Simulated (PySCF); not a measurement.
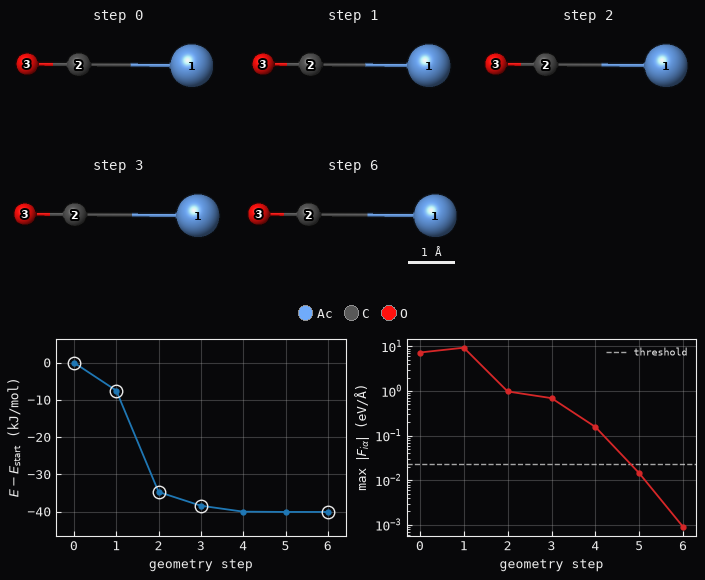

Frames of a relaxation of AcCO (charge +3), marked on the history of the run. A ball-and-stick model, seen face on.

Theory: RKS PBE0, Ac Stuttgart RSC 1997 with ECP60, C def2-SVP, O def2-SVP; non-relativistic Hamiltonian with scalar-relativistic core potentials; density fitting (PySCF). Settings: symmetry kept (C∞v).

### What happens along the run?

The largest move after the best rigid fit is that of Ac1, 0.19 Å. Largest moves by element: Ac 0.19 Å, C 0.11 Å, O 0.08 Å. Among the contacts that change: Ac1–C2 2.512 → 2.815 Å, C2–O3 1.150 → 1.112 Å. The energy falls by 40.1 kJ/mol in 6 geometry steps. Largest force component: 7.3 eV/Å at the start, 0.0009 eV/Å at the end. From step 0 to 1: C2 moves most (0.07 Å), energy −7.50 kJ/mol. From step 1 to 2: O3 moves most (0.05 Å), energy −27.2 kJ/mol. From step 2 to 3: Ac1 moves most (0.04 Å), energy −3.69 kJ/mol. From step 3 to 6: Ac1 moves most (0.05 Å), energy −1.67 kJ/mol.

```tsv
step	E − E(0), kJ/mol	largest force component, eV/Å
0	0.00	7.3279
1	-7.50	9.3873
2	-34.73	0.9798
3	-38.42	0.6940
4	-40.02	0.1568
5	-40.09	0.0144
6	-40.09	0.0009
```

The PySCF run behind this (3 atoms in its input) took 28 s (wall time) on 2 threads of Arm Neoverse V2. The host was shared, so the time is rough.
